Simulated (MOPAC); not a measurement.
**CH8O4Si2 (SMILES C[SiH](O)O[SiH](O)O): AM1**

What is the vertical ionisation energy of CH8O4Si2 at AM1? 

The results are computed with MOPAC 23.2.5.

7 further runs of the same task are left out: 2 that didn't finish, 5 set aside as unsound or not needed.

### Step 1. The molecule

CH8O4Si2: 15 atoms, total charge 0, spin state singlet. SMILES: `C[SiH](O)O[SiH](O)O`. Geometry: optimised at AM1. This is one conformer, not always the lowest.

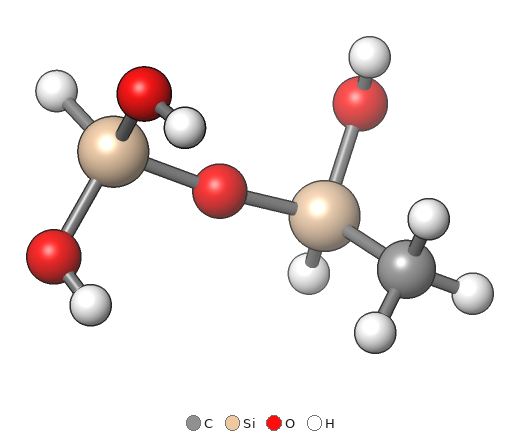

Viewed from a chosen angle; carbon grey, silicon light orange, oxygen red, hydrogen white.

### Step 2. The harmonic vibrations at AM1

ch8o4si2.mop

```
AM1 FORCE THERMO(200,600,200) THREADS=1 AUX(PRECISION=6)
CH8O4Si2

C -0.421701 1 -2.032422 1 1.133090 1
Si 0.792431 1 -1.237233 1 0.088924 1
O 2.285769 1 -0.842515 1 0.921358 1
O 0.217936 1 0.307422 1 -0.396124 1
Si -0.053943 1 1.904041 1 -0.916771 1
O -1.369277 1 1.720133 1 -2.041195 1
O -0.624325 1 2.687362 1 0.529069 1
H -0.559265 1 -1.496533 1 2.102282 1
H -0.136161 1 -3.082886 1 1.381978 1
H -1.424693 1 -2.076733 1 0.644541 1
H 1.159650 1 -2.048067 1 -1.050719 1
H 2.196236 1 -0.265184 1 1.667702 1
H 1.026095 1 2.644415 1 -1.499057 1
H -2.048487 1 1.108894 1 -1.790844 1
H -1.306245 1 2.236159 1 1.007294 1
```

Launch:

```
mopac ch8o4si2.mop
```

ch8o4si2.out:

```text
MOPAC v23.2.5
AM1 CALCULATION RESULTS
[...]
           Empirical Formula: C H8 O4 Si2  =    15 atoms
      MOLECULAR POINT GROUP   :   C1
[...]
 DIPOLE           X         Y         Z       TOTAL
 POINT-CHG.    -0.482    -0.169     1.119     1.230
 HYBRID        -2.240     0.078    -0.320     2.264
 SUM           -2.722    -0.092     0.800     2.838
          GRADIENT NORM =   0.09300
[...]
          ZERO POINT ENERGY      61.983 KCAL/MOL
[...]
 FREQUENCY            14.02         Si 2 -- O  3         +17.1% (999.0%)      0.3%
[...]
 FREQUENCY            50.25         Si 2 -- O  3         +17.0% (521.4%)      0.0%
[...]
 FREQUENCY          3164.52         C  1 -- H  8         +34.6% ( 56.5%)     97.0%
[...]
 FREQUENCY          3608.25         O  3 -- H 12         +99.5% ( 99.9%)     99.9%
[...]
 FREQUENCY          3610.87         O  6 -- H 14         +78.9% ( 89.0%)     99.9%
[...]
 FREQUENCY          3614.52         O  7 -- H 15         +78.8% ( 88.9%)     99.9%
[...]
   TEMP. (K)   PARTITION FUNCTION   H.O.F.    ENTHALPY  HEAT CAPACITY ENTROPY
                                   KCAL/MOL   CAL/MOLE    CAL/K/MOL  CAL/K/MOL
 298.00  VIB.     0.1097D+06                  5953.0117    34.1145    43.0384
         ROT.     0.5962D+06                   888.2803     2.9808    29.4073
         INT.     0.6538D+11                  6841.2920    37.0953    72.4456
         TRA.     0.1606D+28                  1480.4672     4.9680    40.7239
         TOT.                     -325.121    8321.7592    42.0633   113.1695
 200.00  VIB.     0.3344D+04                  3006.3460    25.8545    31.1576
         ROT.     0.3278D+06                   596.1613     2.9808    28.2186
[...]
           FORCE CONSTANT IN CARTESIAN COORDINATES (Millidynes/A)
    ATOM   CHEMICAL       X               Y               Z
   NUMBER   SYMBOL  FORCE CONSTANT  FORCE CONSTANT  FORCE CONSTANT
      1       C        5.565129        7.306389        7.339679
      2      Si        4.987144        6.065379        6.386421
      3       O        1.522056        6.133708        4.691458
      4       O        2.140449        1.571450        7.081175
      5      Si        6.655715        6.524983        6.446704
      6       O        6.682128        5.051512        0.693327
      7       O        8.509767        1.251225        2.671381
      8       H        1.276375        2.438706        2.879094
      9       H        1.272504        1.023118        4.289607
     10       H        1.261839        4.510825        0.811306
[...]
 * JOB ENDED NORMALLY *
[...]
```

Wall time 0.18 s (1 thread of Intel Xeon 6975P-C (Granite Rapids), shared host).

### Step 3. The doublet cation: a single-point energy at AM1

job.mop

```
AM1 DISP UHF CHARGE=1 1SCF THREADS=1 AUX(PRECISION=6)
CH8O4Si2, AM1

C     -0.421701 1    -2.032422 1     1.133090 1
Si     0.792431 1    -1.237233 1     0.088924 1
O      2.285769 1    -0.842515 1     0.921358 1
O      0.217936 1     0.307422 1    -0.396124 1
Si    -0.053943 1     1.904041 1    -0.916771 1
O     -1.369277 1     1.720133 1    -2.041195 1
O     -0.624325 1     2.687362 1     0.529069 1
H     -0.559265 1    -1.496533 1     2.102282 1
H     -0.136161 1    -3.082886 1     1.381978 1
H     -1.424693 1    -2.076733 1     0.644541 1
H      1.159650 1    -2.048067 1    -1.050719 1
H      2.196236 1    -0.265184 1     1.667702 1
H      1.026095 1     2.644415 1    -1.499057 1
H     -2.048487 1     1.108894 1    -1.790844 1
H     -1.306245 1     2.236159 1     1.007294 1
```

Launch:

```
mopac job.mop
```

job.out, shortened:

```text
MOPAC v23.2.5
AM1 CALCULATION RESULTS
[...]
           Empirical Formula: C H8 O4 Si2  =    15 atoms
      MOLECULAR POINT GROUP   :   C1
[...]
     SCF FIELD WAS ACHIEVED
[...]
                              SUM =        -80.70955 KCAL/MOL = FINAL HEAT OF FORMATION
          TOTAL ENERGY            =      -1683.10538 EV
          ELECTRONIC ENERGY       =      -5725.15220 EV
          CORE-CORE REPULSION     =       4042.04682 EV
          COSMO AREA              =        168.43 SQUARE ANGSTROMS
          COSMO VOLUME            =        169.17 CUBIC ANGSTROMS
          IONIZATION POTENTIAL    =         16.139802 EV
          ALPHA SOMO LUMO (EV)    =        -16.343 -5.101
          BETA  SOMO LUMO (EV)    =        -16.140 -9.991
          NO. OF ALPHA ELECTRONS  =         22
          NO. OF BETA  ELECTRONS  =         21
          MOLECULAR WEIGHT        =        140.2428         POINT GROUP:  C1
[...]
                             CARTESIAN COORDINATES
   1    C       -0.421701000    -2.032422000     1.133090000
[...]
              NET ATOMIC CHARGES AND DIPOLE CONTRIBUTIONS
  ATOM NO.   TYPE          CHARGE      No. of ELECS.   s-Pop       p-Pop
    1          C          -0.574569        4.5746     1.28293     3.29164
    2         Si           1.462549        2.5375     0.80573     1.73172
    3          O          -0.580069        6.5801     1.85290     4.72717
    4          O          -0.683263        6.6833     1.83801     4.84525
    5         Si           1.540754        2.4592     0.79356     1.66569
    6          O          -0.606185        6.6062     1.85112     4.75506
    7          O          -0.595560        6.5956     1.85221     4.74335
    8          H           0.161148        0.8389     0.83885
    9          H           0.170488        0.8295     0.82951
   10          H           0.149492        0.8505     0.85051
   11          H          -0.050431        1.0504     1.05043
   12          H           0.259241        0.7408     0.74076
[...]
 DIPOLE           X         Y         Z       TOTAL
 POINT-CHG.     0.531    -5.044     0.316     5.082
 HYBRID        -1.465    -0.536     1.302     2.032
 SUM           -0.934    -5.581     1.618     5.885
[...]
                    (S**2)  =    0.785690
[...]
 * JOB ENDED NORMALLY *
[...]
```

Run time: 0.04 s. Hardware: 1 thread of Intel Xeon 6975P-C (Granite Rapids), shared host.

### Step 4. Results

Level: AM1.

| quantity | value |
| --- | --- |
| run 2, AM1: heat of formation | -325.1 kcal/mol |
| run 2, AM1: lowest harmonic wavenumber | 14 cm⁻¹ |
| run 2, AM1: highest harmonic wavenumber | 3615 cm⁻¹ |
| run 2, AM1: zero-point energy | 259.3 kJ/mol |
| doublet cation: total energy | -61.85298 Eh |
| doublet cation: HOMO energy (over α and β) | -16.14 eV |
| doublet cation: LUMO energy (over α and β) | -9.99 eV |
| doublet cation: heat of formation | -80.7 kcal/mol |
| doublet cation: ⟨S²⟩ | 0.786 |
| vertical ionisation energy (to the doublet cation) | 10.599 eV |

In words: The vertical ionisation energy comes to 10.60 eV (1023 kJ/mol). All 39 modes (run 2, AM1) are real, though the softest (14 cm⁻¹) is within numerical noise.
